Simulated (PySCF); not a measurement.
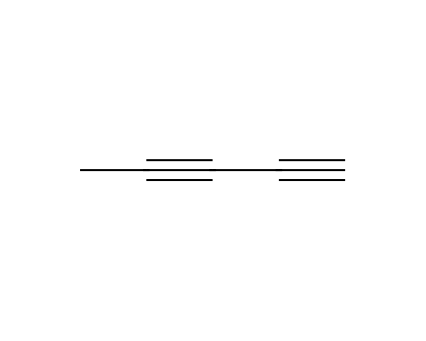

Simulated data, not a measurement (program: PySCF).

Skeletal drawing of a molecule.

Q: Transcribe the drawing into SMILES.

A: C#CC#CC

Q: Give the formula, hydrogens included.

A: C5H4.

Time and hardware: the PBE0-D3(BJ)/def2-SVP geometry optimisation behind this (9 atoms in its input) took 6.6 s of wall time on one thread (processor not recorded).
